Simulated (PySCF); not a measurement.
# C5H13AlBF (SMILES CC[C@H](C)[AlH][CH2]BF): what the fields show

Input

```
{"job": {"kind": "nmr", "xc": "PBE0", "basis": "pcSseg-1"}, "charge": 0, "multiplicity": 1}
C     -2.428920     1.165030     0.444395
C     -1.935615    -0.273478     0.449026
C     -0.788382    -0.457412    -0.563134
C     -0.238906    -1.893053    -0.498803
Al     0.618376     0.962436    -0.286494
C      2.254908     0.687670     0.860218
B      3.390320     0.188599    -0.055543
F      3.422247    -1.097956    -0.399624
H     -1.596526     1.837494     0.691060
H     -2.796279     1.439694    -0.542483
H     -3.224152     1.321065     1.170511
H     -2.764450    -0.947857     0.210394
H     -1.584282    -0.531227     1.452923
H     -1.235154    -0.322433    -1.565461
H      0.535044    -2.041532    -1.251674
H      0.204716    -2.092509     0.476218
H     -1.029576    -2.626477    -0.665214
H      0.515663     2.300542    -1.062231
H      1.946323    -0.073066     1.590495
H      2.492713     1.615991     1.388470
H      4.233013     0.855418    -0.534115
```

Command:

```sh
OMP_NUM_THREADS=1 python probes_run.py task.json out
```

Geometry: GFN2-xTB.

The calculation used PBE0/pcSseg-1, SCF density, gas phase, non-relativistic in PySCF 2.14.0.

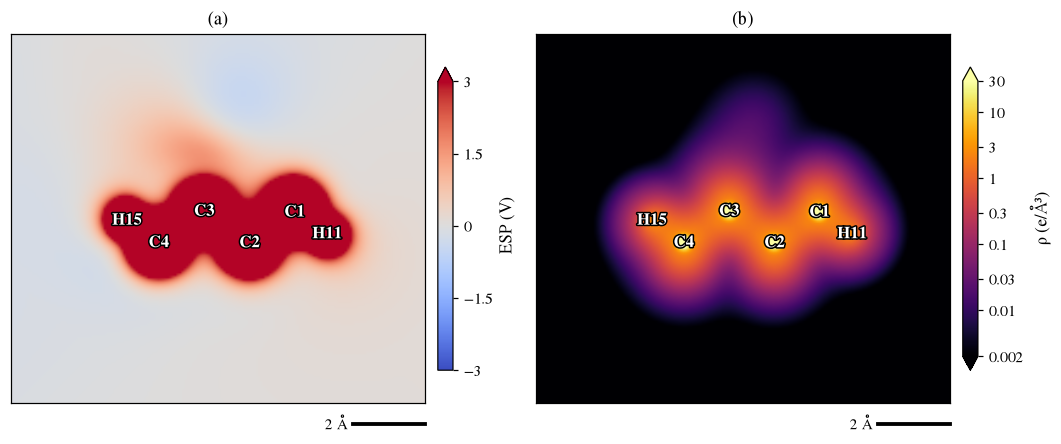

Figure 1. (a) molecular electrostatic potential; (b) total electron density on the plane of atoms C3, C4 and H15.

Question: What does the map show?

Answer: The section cuts through C and H sites. C–C (1.52 Å): the density is about 1.6 e/Å³ at the midpoint. C–H (1.09 Å): the density is about 2 e/Å³ at the midpoint. In this plane, outside the dense part of the molecule, the potential is most negative (−0.4 V) near H18, which lies off the plane.

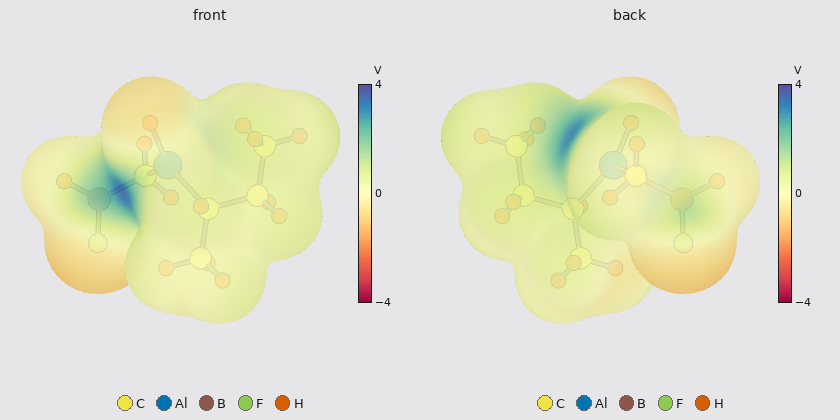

Figure 2. The molecular electrostatic potential painted on the density surface at 0.002 e/bohr³, seen from the front and from behind; red is negative and blue positive.

Question: Where is the surface potential most negative and most positive?

Answer: The most negative region (about −1.0 V) lies over F8, the most positive (about +3.1 V) over Al5.

Question: How polar is the molecule by this calculation?

Answer: Its dipole moment is 1.96 D.

Run time: the PBE0/pcSseg-1 NMR shielding run behind this (21 atoms in its input) took 84 s (wall time) on one thread of Arm Neoverse N1, with a peak memory of 1 GiB. The host was shared with other jobs, which can slow a run.
